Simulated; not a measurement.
The cell of Na₃OF (P2_1/c). The cell is taken from the end point of a relaxation with the program, DFT, PBEsol, plane waves, PAW; the starting structure was generated, so it need not be a known form of this composition.

```xyz
20
Lattice="6.4216 0.0000 0.0000 0.0000 5.7645 0.0000 -1.0333 0.0000 8.3743" Properties=species:S:1:pos:R:3 pbc="T T T"
F     1.3695    1.4399    8.0027
O     1.2153    4.2591    1.9859
Na    0.7866    3.5934    8.2939
Na    3.1779    3.0968    2.6473
Na    0.2105    2.3590    2.6527
F     1.8862    1.4424    3.8156
O     0.6987    4.3876    6.1731
Na    1.3033    5.0533    4.1067
Na    2.2104    2.6676    5.7270
Na    5.1778    3.4054    5.7216
F     4.0188    4.3246    0.3716
O     4.6896    1.3769    2.2012
Na    4.6017    2.1710    0.0804
Na    5.6945    5.2413    1.5344
Na    2.7271    0.2146    1.5398
F     3.5021    4.3221    4.5588
O     4.1730    1.5053    6.3884
Na    4.0850    0.7112    4.2676
Na   -0.3062    0.5232    6.8399
Na    2.6612    5.5499    6.8345
```

Bond valence s = exp((R0 − d)/b), R0 fitted to published crystal structures with b = 0.37 Å, summed over all anions within 5 Å; R0 in Å: Na+–F 1.649; Na+–O 1.774.

Question: Calculate the bond-valence sums (anions within 5 Å).

Answer:
| site | x, y, z | formal valence | bond-valence sum | difference |
| --- | --- | --- | --- | --- |
| F1 | 0.367, 0.250, 0.956 | −1 | 0.93 | -0.07 |
| O1 | 0.227, 0.739, 0.237 | −2 | 1.54 | -0.46 |
| Na1 | 0.282, 0.623, 0.990 | +1 | 0.89 | -0.11 |
| Na2 | 0.546, 0.537, 0.316 | +1 | 0.79 | -0.21 |
| Na3 | 0.084, 0.409, 0.317 | +1 | 0.79 | -0.21 |

The global instability index (root mean square of the differences over all atoms) is 0.25 v.u.: above 0.2, which by the usual rule of thumb marks a strained structure, or a parameter that doesn't suit the bond.

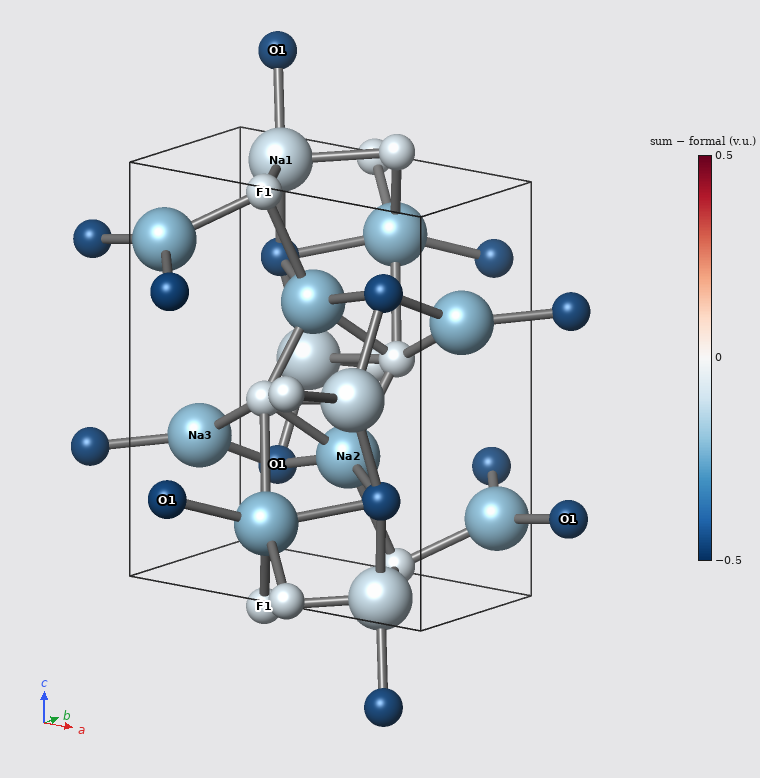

Atoms coloured by sum less the size of the formal valence, view slightly off an axis.

The PBEsol relaxation behind this (20 atoms in its input) took 3.3 min of wall time on one NVIDIA H100 GPU, with 2 threads of AMD EPYC 7R13 (Zen 3). The host was shared, and the program was a development build.
